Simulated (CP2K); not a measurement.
# BBr2Cl (dibromo(chloro)borane) at Pade/SZV-MOLOPT-SR-GTH (core potential)

What is the vertical singlet–triplet gap of BBr2Cl (dibromo(chloro)borane) at Pade/SZV-MOLOPT-SR-GTH (core potential)? 

Program for the calculation: CP2K 2026.2.

2 further runs of the same task are left out: 2 set aside as unsound or not needed.

### Step 1. The system as given

The species is BBr2Cl (4 atoms), meant as a singlet with charge 0. As SMILES, `ClB(Br)Br`. The coordinates come from a PBE0-D4/def2-TZVP relaxation.

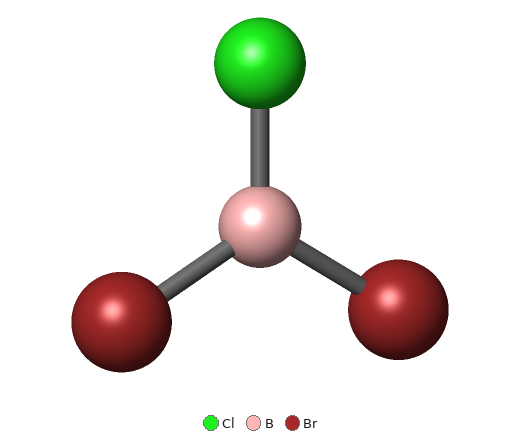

Viewed from a chosen angle; chlorine green, boron pink, bromine red.

### Step 2. A single-point energy at Pade/SZV-MOLOPT-SR-GTH (core potential)

molecule.xyz

```xyz
4

Cl    -0.203300    -1.644940     0.633550
B     -0.004820    -0.039040     0.015030
Br     1.283490     1.123730     0.785650
Br    -1.075360     0.560270    -1.434250
```

qs.inp

```
&GLOBAL
  PROJECT_NAME qs
  RUN_TYPE ENERGY
  PRINT_LEVEL MEDIUM
&END GLOBAL

&FORCE_EVAL
  METHOD QS
  &DFT
    BASIS_SET_FILE_NAME BASIS_MOLOPT
    POTENTIAL_FILE_NAME GTH_POTENTIALS
    &QS
      METHOD GPW
      EPS_DEFAULT 1.0E-10
    &END QS
    &MGRID
      CUTOFF 400
      REL_CUTOFF 50
      NGRIDS 4
    &END MGRID
    &POISSON
      PERIODIC NONE
      POISSON_SOLVER MULTIPOLE
    &END POISSON
    &SCF
      SCF_GUESS ATOMIC
      EPS_SCF 1.0E-06
      MAX_SCF 30
      &OT
        MINIMIZER DIIS
        PRECONDITIONER FULL_ALL
      &END OT
      &OUTER_SCF
        EPS_SCF 1.0E-06
        MAX_SCF 5
      &END OUTER_SCF
    &END SCF
    &XC
      &XC_FUNCTIONAL PADE
      &END XC_FUNCTIONAL
    &END XC
    &PRINT
      &MOMENTS
        PERIODIC F
        REFERENCE COM
        MAX_MOMENT 1
      &END MOMENTS
      &MO_CUBES
        NLUMO 1
        NHOMO -1
        WRITE_CUBE F
      &END MO_CUBES
      &HIRSHFELD OFF
      &END HIRSHFELD
    &END PRINT
  &END DFT
  &SUBSYS
    &CELL
      ABC 9.4 9.8 9.2
      PERIODIC NONE
    &END CELL
    &TOPOLOGY
      COORD_FILE_NAME molecule.xyz
      COORD_FILE_FORMAT XYZ
      &CENTER_COORDINATES
      &END CENTER_COORDINATES
    &END TOPOLOGY
    &KIND Cl
      BASIS_SET SZV-MOLOPT-SR-GTH-q7
      POTENTIAL GTH-PADE-q7
    &END KIND
    &KIND B
      BASIS_SET SZV-MOLOPT-SR-GTH-q3
      POTENTIAL GTH-PADE-q3
    &END KIND
    &KIND Br
      BASIS_SET SZV-MOLOPT-SR-GTH-q7
      POTENTIAL GTH-PADE-q7
    &END KIND
  &END SUBSYS
&END FORCE_EVAL
```

Launch:

```
$ OMP_NUM_THREADS=1 cp2k.psmp -i qs.inp -o qs.out
```

Standard output, shortened:

```text
CP2K| version string:                                       CP2K version 2026.2
[...]
 GLOBAL| Method name                                                        CP2K
[...]
 GLOBAL| Run type                                                         ENERGY
[...]
 DFT| Spin restricted Kohn-Sham (RKS) calculation                            RKS
 DFT| Multiplicity                                                             1
[...]
 DFT| Charge                                                                   0
[...]
 FUNCTIONAL| PADE:
 QS| Method:                                                                 GPW
[...]
 QS| Density cutoff [a.u.]:                                                200.0
[...]
 QS| Relative density cutoff [a.u.]:                                        25.0
[...]
                             - Atoms:                                          4
[...]
                             - Spherical basis functions:                     16
[...]
 Number of electrons:                                                         24
[...]
     1 OT DIIS     0.15E+00    0.3     0.22687549       -44.1087374925 -4.41E+01
[...]
    17 OT DIIS     0.15E+00    0.3     0.00000067       -44.7073338394 -9.65E-12
  *** SCF run converged in    17 steps ***
[...]
  Overlap energy of the core charge distribution:               0.00000096474238
  Self energy of the core charge distribution:                -94.85518859621655
  Core Hamiltonian energy:                                     22.15025806162592
  Hartree energy:                                              37.01573222433900
  Exchange-correlation energy:                                 -9.01813649388685
  Total energy:                                               -44.70733383939609
[...]
                     Mulliken Population Analysis
 #  Atom  Element  Kind  Atomic population                           Net charge
       1     Cl       1          7.033976                             -0.033976
       2     B        2          2.922443                              0.077557
       3     Br       3          7.022001                             -0.022001
       4     Br       3          7.021580                             -0.021580
 # Total charge                             24.000000                 -0.000000
[...]
  Dipole moment [Debye]
    X= -0.8510766E-02 Y= -0.5071765E-01 Z=  0.1680921E-01  Total=      0.0541042
[...]
 HOMO - LUMO gap [eV] :    4.433266
 ENERGY| Total FORCE_EVAL ( QS ) energy [hartree]            -44.707333839396085
[...]
```

Run time: 6.9 s. Hardware: 1 thread of Arm Neoverse V1, shared host; peak memory 0.67 GiB.

### Step 3. The triplet

molecule.inp

```
&GLOBAL
 PROJECT molecule
 RUN_TYPE ENERGY
 PRINT_LEVEL MEDIUM
&END GLOBAL
&FORCE_EVAL
 METHOD Quickstep
 &DFT
  BASIS_SET_FILE_NAME BASIS_MOLOPT
  POTENTIAL_FILE_NAME GTH_POTENTIALS
  CHARGE 0
  MULTIPLICITY 3
  SPIN_POLARIZED T
  # Quickstep
  &QS
   METHOD GPW
   EPS_DEFAULT 1.0E-10
  &END QS
  &MGRID
   CUTOFF 400
   REL_CUTOFF 50
   NGRIDS 4
  &END MGRID
  &POISSON
   PERIODIC NONE
   POISSON_SOLVER MULTIPOLE
  &END POISSON
  # SCF settings
  &SCF
   SCF_GUESS ATOMIC
   EPS_SCF 1.0E-06
   MAX_SCF 40
   &OT ON
    MINIMIZER DIIS
    PRECONDITIONER FULL_SINGLE_INVERSE
   &END OT
   &OUTER_SCF
    EPS_SCF 1.0E-06
    MAX_SCF 10
   &END OUTER_SCF
  &END SCF
  &XC
   &XC_FUNCTIONAL PADE
   &END XC_FUNCTIONAL
  &END XC
  &PRINT
   &MOMENTS
    PERIODIC F
    REFERENCE COM
    MAX_MOMENT 1
   &END MOMENTS
   &MO_CUBES
    NLUMO 3
    NHOMO -1
    WRITE_CUBE F
   &END MO_CUBES
   &HIRSHFELD OFF
   &END HIRSHFELD
  &END PRINT
 &END DFT
 # structure
 &SUBSYS
  &CELL
   ABC [angstrom] 9.4 9.8 9.2
   PERIODIC NONE
  &END CELL
  &COORD
   Cl    -0.203300    -1.644940     0.633550
   B     -0.004820    -0.039040     0.015030
   Br     1.283490     1.123730     0.785650
   Br    -1.075360     0.560270    -1.434250
  &END COORD
  &TOPOLOGY
   &CENTER_COORDINATES
   &END CENTER_COORDINATES
  &END TOPOLOGY
  &KIND Cl
   BASIS_SET SZV-MOLOPT-SR-GTH-q7
   POTENTIAL GTH-PADE-q7
  &END KIND
  &KIND B
   BASIS_SET SZV-MOLOPT-SR-GTH-q3
   POTENTIAL GTH-PADE-q3
  &END KIND
  &KIND Br
   BASIS_SET SZV-MOLOPT-SR-GTH-q7
   POTENTIAL GTH-PADE-q7
  &END KIND
 &END SUBSYS
&END FORCE_EVAL
```

Launch:

```
$ OMP_NUM_THREADS=1 cp2k.psmp molecule.inp > molecule.out
```

Standard output, shortened:

```text
CP2K| version string:                                       CP2K version 2026.2
[...]
 GLOBAL| Method name                                                        CP2K
[...]
 GLOBAL| Run type                                                         ENERGY
[...]
 DFT| Spin unrestricted (spin-polarized) Kohn-Sham calculation               UKS
 DFT| Multiplicity                                                             3
[...]
 DFT| Charge                                                                   0
[...]
 FUNCTIONAL| PADE:
 QS| Method:                                                                 GPW
[...]
 QS| Density cutoff [a.u.]:                                                200.0
[...]
 QS| Relative density cutoff [a.u.]:                                        25.0
[...]
                             - Atoms:                                          4
[...]
                             - Spherical basis functions:                     16
[...]
 Number of electrons:                                                         13
[...]
     1 OT DIIS     0.80E-01    0.6     0.12244007       -43.7935729524 -4.38E+01
[...]
     7 OT DIIS     0.80E-01    0.7     0.00000085       -44.5288389752 -4.69E-10
  *** SCF run converged in     7 steps ***
[...]
  Overlap energy of the core charge distribution:               0.00000096474238
  Self energy of the core charge distribution:                -94.85518859621655
  Core Hamiltonian energy:                                     22.46133828436555
  Hartree energy:                                              36.91350408232874
  Exchange-correlation energy:                                 -9.04849371038984
  Total energy:                                               -44.52883897516971
[...]
                     Mulliken Population Analysis
 #  Atom  Element  Kind  Atomic population (alpha,beta) Net charge  Spin moment
       1     Cl       1         3.663080     3.354657    -0.017737     0.308422
       2     B        2         2.001429     1.069292    -0.070721     0.932137
       3     Br       3         3.667744     3.288192     0.044063     0.379552
       4     Br       3         3.667747     3.287858     0.044395     0.379888
 # Total charge and spin       13.000000    11.000000     0.000000     2.000000
[...]
 HOMO - LUMO gap [eV] :    0.286264
 ENERGY| Total FORCE_EVAL ( QS ) energy [hartree]            -44.528838975169705
[...]
```

It took 35 s on 1 thread of Arm Neoverse V1, shared host; peak memory 0.74 GiB.

### Step 4. What came out

Level: Pade/SZV-MOLOPT-SR-GTH (core potential).

| quantity | value |
| --- | --- |
| singlet: total energy | -44.70733 Eh |
| singlet: dipole moment | 0.05 D |
| singlet: HOMO energy | -7.06 eV |
| singlet: LUMO energy | -2.63 eV |
| singlet: HOMO–LUMO gap | 4.43 eV |
| triplet: total energy | -44.52884 Eh |
| triplet: dipole moment | 0.50 D |
| triplet: HOMO energy (highest over α and β) | -1.79 eV |
| triplet: ⟨S²⟩ | 2.003 |
| vertical energy of the triplet above the singlet | 4.857 eV |

**Reading.** At this shape the triplet lies 4.86 eV (469 kJ/mol) above the singlet. In a minimal basis such a difference can be off by several eV, whatever the method.
